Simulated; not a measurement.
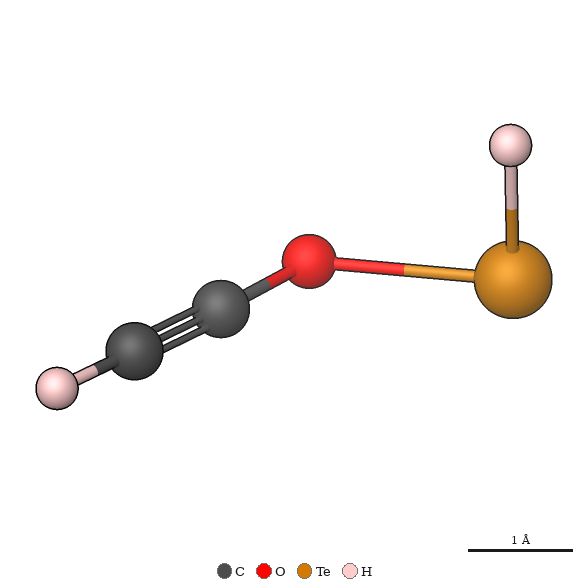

The picture comes from a calculation with the program.

Ball-and-stick drawing of a structure. Multiple sticks mark multiple bonds (one Kekulé form).

Count the atoms of each element.

Answer. C2H2OTe, 6 atoms: 2 carbon, 2 hydrogen, 1 oxygen and 1 tellurium.

How many sets of symmetry-equivalent atoms are there?

Answer. 6: 1 C, 1 C, 1 O, 1 Te, 1 H, 1 H.

Name functional groups in it.

Answer. Among them: alkyne.

Run time: the PBE0-D4/def2-TZVP relaxation behind this (6 atoms in its input) took 33 s of wall time on 2 threads of Intel Xeon Platinum 8259CL. The host was shared, so the time is rough. The program was a development build.
